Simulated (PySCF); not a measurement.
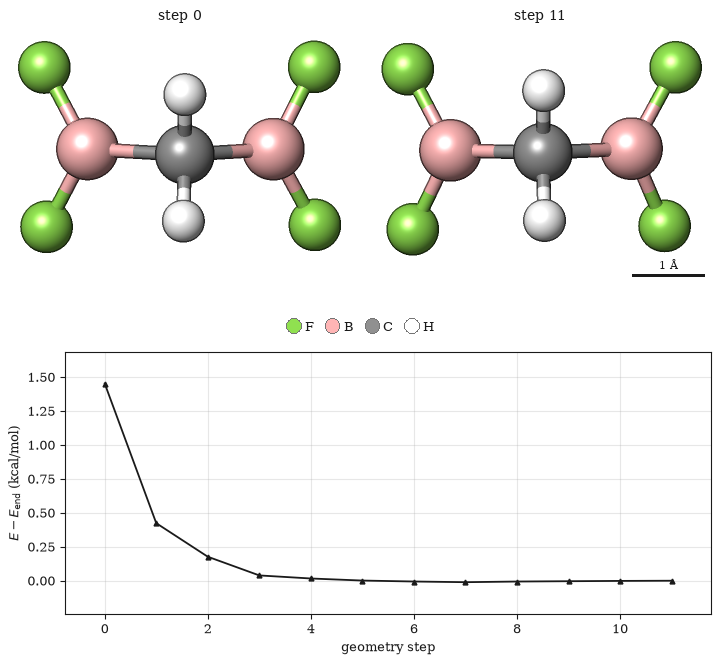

First and last geometry of a relaxation of CH2B2F4, with the history of the run. Style: ball-and-stick. Shown face on.

The start comes from GFN2-xTB. Its atoms were then displaced at random by about 0.01 Å.

Level of theory: PBE0-D3(BJ)/def2-SVP geometry optimisation, gas phase (PySCF 2.14.0, density-fitted response routines). 

> Read the history and describe the run.

It converged. Over 11 geometry steps the energy falls by 1.45 kcal/mol. An F atom moves most after the best rigid fit: 0.17 Å. Largest moves by element: F 0.17 Å, H 0.06 Å, B 0.05 Å, C 0.04 Å. Some distances before and after: B–C 1.613 → 1.559 Å, C–H 1.088 → 1.100 Å, B–F 1.312 → 1.320 Å, B–C 1.554 → 1.560 Å. Among the angles between lasting bonds that change: B–C–H 111.7° → 108.8°, H–C–H 108.7° → 111.6°, F–B–F 114.5° → 116.6°.

Timing: the PBE0-D3(BJ)/def2-SVP geometry optimisation behind this (9 atoms in its input) took 34 s (wall time) on one thread of Arm Neoverse V2, with a peak memory of 0.45 GiB. The host was shared with other jobs.
